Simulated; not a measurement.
**The Fe atom: HSE06 and PBE0 beside PBE**

Aim: see what exact exchange does to the levels and moments, and what it costs. PBE is run first for comparison.

Program: an electronic-structure code. Level of theory: DFT, plane waves (420 eV) with PBE-made PAW files, scalar-relativistic; functionals as named at each step. These are calculated values, not measurements.

## 1. The system as given

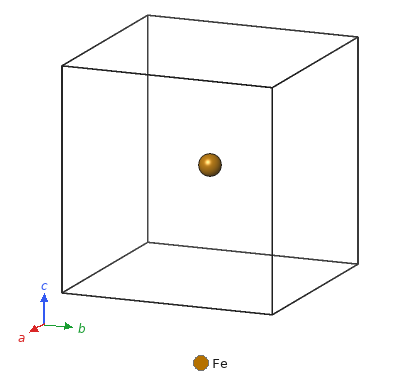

The box with its atom (iron orange).

The box measures 14.0 × 14.4 × 14.8 Å; its three sides differ, so that it imposes no cubic symmetry.

As a file:

```
CELL_PARAMETERS angstrom
14.00000 0.00000 0.00000
0.00000 14.40000 0.00000
0.00000 0.00000 14.80000
ATOMIC_POSITIONS crystal
Fe 0.50000 0.50000 0.50000
```

## 2. PBE single point

The run with PBE.

input.yaml

```yaml
crystal:
  lattice:
    - [14.0, 0.0, 0.0]
    - [0.0, 14.4, 0.0]
    - [0.0, 0.0, 14.8]
  atoms:
    - { symbol: Fe, position: [0.5, 0.5, 0.5], spin: 4.0 }
  symmetry: { detect: false, time_reversal: true }
hamiltonian:
  xc: pbe
  pseudopotentials:
    kind: paw
    paw:
      Fe: "pseudopotentials/Fe.paw"
basis:
  ecutwfc: 420
  fft_grid_basis: typed
kpoints:
  mp_grid: { grid: [1, 1, 1], shift: [0, 0, 0] }
magnetization:
  spin_polarized: true
scf:
  occupations: { method: fermi_dirac, width: 0.01 }
```

Command:

```bash
dft run input.yaml --threads 4 --pin off --max-ram 10240MiB --backend cpu --events-out ev --progress --plain --runs-dir out
```

The program printed, cut to the lines that bear on the results:

```text
Warning: RAYON_NUM_THREADS=4 ignored (pool sized by the plan → 4); use --threads N
[...]
Pseudopotentials: kind: paw
Pseudopotential: Fe, paw, valence charge 16, recommended cutoff 420 eV (normal), <dir>
Functional definition: PBE
[...]
Crystal: 1 atoms, lattice volume = 2983.680 Å³
Basis set: ecut = 420 eV, 58327 PW (Γ)
Bands: 14, of which v1, the nominal top of the filled ones, is band 8 counted from 1 (7 counted from 0)
Symmetry: 1 space group operations
k-points: 1
[...]
Starting moments: Σ|m| = 4 μB on 1 of 1 site
[...]
SCF iter   1: F=—  HF=-4475.094999 eV  |F-HF|=—  |Δ(HF+E_count)|=         —  Δρ=2.86e-3 (↑2.16e-3 ↓2.86e-3)  dr2=6.60e-1  dr2_m=6.92e-3  M=4.000 μB ∫|m|=4.042 μB  β_m=0.30  ethr=3.10e-3  ⟨swp⟩=7.5  Hψ=206  notcnv=0
[...]
spin=Collinear: Resta preconditioning applied to the charge; magnetization (m = ρ↑ − ρ↓) channel mixes plain (no charge-response kernel on spin).
[...]
SCF iter  23: F=-4475.571757 eV  HF=-4475.571757 eV  |F-HF|=6.59e-10  |Δ(HF+E_count)|=   5.06e-9  Δρ=4.95e-7 (↑4.19e-8 ↓4.95e-7)  dr2=2.64e-9  dr2_m=1.86e-9  M=4.000 μB ∫|m|=4.067 μB  ethr=2.63e-11  ⟨swp⟩=1.0  Hψ=76  notcnv=0
[...]
iteration 23: the least curvature of the free energy that was read at this close is 0.001 (0.051 in the run's own bands): near zero (its residual is 0.004), and the free energy falls along no way that was tried (none was if the reading's last walks met no value under 0.05)
at 1 of the mixer's solves, the last at iteration 8, it left a direction of its history that read negative out of its fit and stepped the other way along it
SCF converged after 23 iterations
Magnetization: 4.0000 μB (10.0000 up, 6.0000 down)
Absolute magnetization: 4.0668 μB (∫|ρ↑−ρ↓|, with the PAW one-centre terms)
Spin contamination: 0.0109 ħ² per cell (⟨S²⟩ above its minimum at these occupations)
Per-site moments (μB) at R_I (Å): [(4.000037374446438, 5.775)]
Free energy (F): -4475.571757 eV
[...]
E sigma→0 (E₀):  -4475.571757 eV
Entropy (-TS):   -0.000001 eV (-0.001 meV/atom)
Fermi energy:    -3.830812 eV
[...]
--- Band table (eV) ---
  k-point 0 ↑: bands = ["-92.9324", "-59.6044", "-58.7170", "-58.7169", "-7.1568", "-7.1567", "-6.8872", "-6.7181", "-5.7179", "-5.0416", "-1.4396", "-1.0538", "-1.0519", "-0.1045"]
[...]
```

It took 27 s on 4 threads of Arm Neoverse V1, shared host; peak memory 1.6 GiB.

## 3. HSE06 single point

The run with HSE06.

Changes to input.yaml since step 2:

```diff
@@ -9,3 +9,3 @@
 hamiltonian:
-  xc: pbe
+  xc: hse06
   pseudopotentials:
```

Command:

```bash
dft run input.yaml --threads 4 --pin off --max-ram 10240MiB --backend cpu --events-out ev --progress --plain --runs-dir out
```

The program printed, cut to the lines that bear on the results:

```text
Warning: RAYON_NUM_THREADS=4 ignored (pool sized by the plan → 4); use --threads N
[...]
[... 2 set-up lines as earlier in the session ...]
Functional definition: HSE06
[...]
Crystal: 1 atoms, lattice volume = 2983.680 Å³
Basis set: ecut = 420 eV, 58327 PW (Γ)
Bands: 14, of which v1, the nominal top of the filled ones, is band 8 counted from 1 (7 counted from 0)
[... 1 set-up line as earlier in the session ...]
k-points: 1
[...]
Starting moments: Σ|m| = 4 μB on 1 of 1 site
[...]
SCF iter   1: F=—  HF=-4475.705701 eV  |F-HF|=—  |Δ(HF+E_count)|=         —  Δρ=1.25e-2 (↑1.68e-3 ↓1.25e-2)  dr2=5.30e0  dr2_m=8.91e-1  M=3.996 μB ∫|m|=4.022 μB  β_m=0.30  ethr=3.34e-2  ⟨swp⟩=4.0  Hψ=129  notcnv=0
[...]
hybrid SCF converged: 4 outer / 26 inner (+44 warm-up), last move |dexx| = 1.68e-8 eV, tail = 1.71e-7 eV
Magnetization: 4.0000 μB (10.0000 up, 6.0000 down)
Absolute magnetization: 4.1395 μB (∫|ρ↑−ρ↓|, with the PAW one-centre terms)
Spin contamination: 0.0105 ħ² per cell (⟨S²⟩ above its minimum at these occupations)
Per-site moments (μB) at R_I (Å): [(4.000042896609878, 5.775)]
Free energy (F): -4475.645935 eV
Frozen-core exchange: fock
[...]
E sigma→0 (E₀):  -4475.645935 eV
Fermi energy:    -3.895199 eV
[...]
--- Band table (eV) ---
  k-point 0 ↑: bands = ["-101.3875", "-67.1768", "-65.3649", "-65.3620", "-11.4732", "-11.2606", "-11.2595", "-10.5740", "-9.4584", "-5.7884", "-1.2377"]
[...]
  guard bands above this table: 3 of the run's 14 bands. The solve was not asked for them (output.publish_guard_bands: true or output.eigenvalues: true publishes all)
```

It took 32 s on 4 threads of Arm Neoverse V1, shared host; peak memory 2.5 GiB.

## 4. PBE0

The run with PBE0.

Changes to input.yaml since step 3:

```diff
@@ -9,3 +9,3 @@
 hamiltonian:
-  xc: hse06
+  xc: pbe0
   pseudopotentials:
```

Command:

```bash
dft run input.yaml --threads 4 --pin off --max-ram 10240MiB --backend cpu --events-out ev --progress --plain --runs-dir out
```

The program printed, cut to the lines that bear on the results:

```text
Warning: RAYON_NUM_THREADS=4 ignored (pool sized by the plan → 4); use --threads N
[...]
[... 2 set-up lines as earlier in the session ...]
Functional definition: PBE0
[...]
Crystal: 1 atoms, lattice volume = 2983.680 Å³
Basis set: ecut = 420 eV, 58327 PW (Γ)
Bands: 14, of which v1, the nominal top of the filled ones, is band 8 counted from 1 (7 counted from 0)
[... 1 set-up line as earlier in the session ...]
k-points: 1
[...]
Starting moments: Σ|m| = 4 μB on 1 of 1 site
[...]
SCF iter   1: F=—  HF=-4475.705518 eV  |F-HF|=—  |Δ(HF+E_count)|=         —  Δρ=1.25e-2 (↑1.68e-3 ↓1.25e-2)  dr2=5.29e0  dr2_m=8.90e-1  M=3.996 μB ∫|m|=4.022 μB  β_m=0.30  ethr=3.34e-2  ⟨swp⟩=4.0  Hψ=129  notcnv=0
[...]
hybrid SCF converged: 4 outer / 28 inner (+49 warm-up), last move |dexx| = 3.23e-8 eV, tail = 2.09e-7 eV
Magnetization: 4.0000 μB (10.0000 up, 6.0000 down)
Absolute magnetization: 4.1408 μB (∫|ρ↑−ρ↓|, with the PAW one-centre terms)
Spin contamination: 0.0106 ħ² per cell (⟨S²⟩ above its minimum at these occupations)
Per-site moments (μB) at R_I (Å): [(4.000044535456568, 5.775)]
Free energy (F): -4475.818121 eV
Frozen-core exchange: fock
[...]
E sigma→0 (E₀):  -4475.818121 eV
Fermi energy:    -3.885726 eV
[...]
--- Band table (eV) ---
  k-point 0 ↑: bands = ["-101.8251", "-67.5957", "-65.7847", "-65.7842", "-11.8763", "-11.6632", "-11.6630", "-10.9762", "-9.8606", "-6.1891", "-0.9097"]
[...]
  guard bands above this table: 3 of the run's 14 bands. The solve was not asked for them (output.publish_guard_bands: true or output.eigenvalues: true publishes all)
```

Wall time 32 s (4 threads of Arm Neoverse V1, shared host); peak memory 2.5 GiB.

## 5. The functionals compared

```csv
functional,gap between levels,Fermi energy (eV),magnetic state,SCF cycles,exchange loops,CPU time
PBE,0.25 eV,-3.831,total moment 4.00 μB,23,-,1.7 min
HSE06,2.20 eV,-3.895,total moment 4.00 μB,70,4,2 min
PBE0,3.00 eV,-3.886,total moment 4.00 μB,77,4,2 min
```

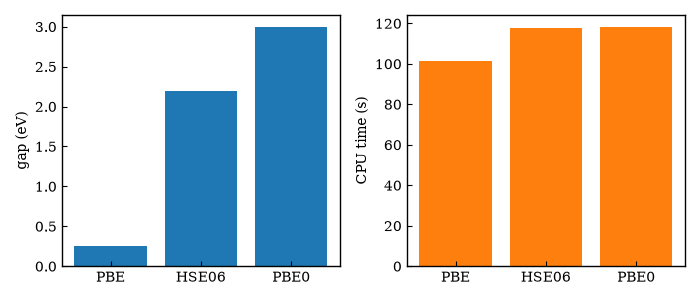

Gap and CPU time by functional.

## 6. Summary of results

```
                         quantity                 value
                         PBE: gap               0.25 eV
              PBE: magnetic state  total moment 4.00 μB
                       HSE06: gap               2.20 eV
            HSE06: magnetic state  total moment 4.00 μB
HSE06: SCF cycles, exchange loops                 70, 4
 HSE06: CPU time over that of PBE                   1.2
                        PBE0: gap               3.00 eV
             PBE0: magnetic state  total moment 4.00 μB
 PBE0: SCF cycles, exchange loops                 77, 4
  PBE0: CPU time over that of PBE                   1.2
```

In words: The gap goes from 0.25 eV under PBE to 2.20 eV under HSE06. HSE06 and PBE took about the same CPU time here. PBE0 gives a gap of 3.00 eV. The exchange operator of HSE06 was renewed in 4 outer loops. The total energies in the logs cannot be compared from one functional to another.
